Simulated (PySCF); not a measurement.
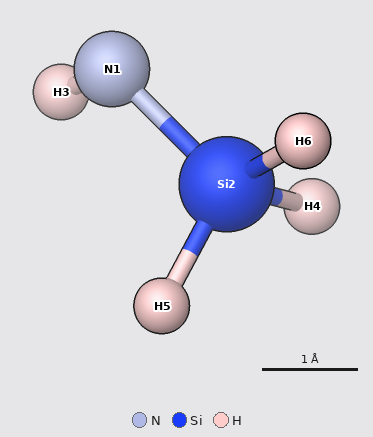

The input geometry (ball-and-stick view, seen at a tilt; atoms are numbered from 1 in the order of the input). Bond lengths as drawn: H–N 1.02 Å, H–Si 1.48 to 1.49 Å and N–Si 1.75 Å.

SiNH₄: single-point calculation

The run: single-point calculation of SiNH₄, multiplicity 2. Method and program: CCSD(T)/STO-3G, ROHF (PySCF 2.14.0).

The geometry comes from this level: PBE0-D4/def2-TZVP.

Input file (run.py)
```python
from pyscf import gto, cc

mol = gto.M(
    atom='geometry.xyz',
    verbose=3,
    max_memory=1860,
    basis='sto-3g',
    spin=1,
)

mf = mol.ROHF()
mf.conv_tol = 1e-10
mf.kernel()
if not mf.converged:
    mf = mf.newton().run(mf.mo_coeff, mf.mo_occ)

mycc = cc.CCSD(mf, frozen=6)
mycc.kernel()
e_t = mycc.ccsd_t()
etot = mycc.e_tot + e_t
print('E = %.10f Eh' % etot)
```

File geometry.xyz
```
6

N      0.592100    -0.835200     0.909500
Si    -0.203700     0.347600    -0.110000
H      0.922800    -1.640700     0.372700
H     -1.310600    -0.282300    -0.885500
H      0.789500     0.911800    -1.068900
H     -0.748100     1.434800     0.736200
```

Hardware: 1 thread of Arm Neoverse V1, 24 GiB of memory available, shared host.

Command:
```bash
OMP_NUM_THREADS=1 python run.py
```

The program's output
```
converged SCF energy = -341.623617608542

WARN: RCCSD method does not support ROHF method. ROHF object is converted to UHF object and UCCSD method is called.

E(UCCSD) = -341.7255885808917  E_corr = -0.1019709723493816
UCCSD(T) correction = -0.000905785796407697
E = -341.7264943667 Eh
```

Results in brief

- outcome: converged
- total energy: −341.726494 hartree
- SCF energy: −341.623618 hartree
- correlation energy: −0.102877 hartree
- (T) correction: −0.000906 hartree
- basis functions: 18
- T1 diagnostic: 0.012
- ⟨S²⟩: 0.750
- wall time: 0.99 s
- peak memory: 0.12 GiB
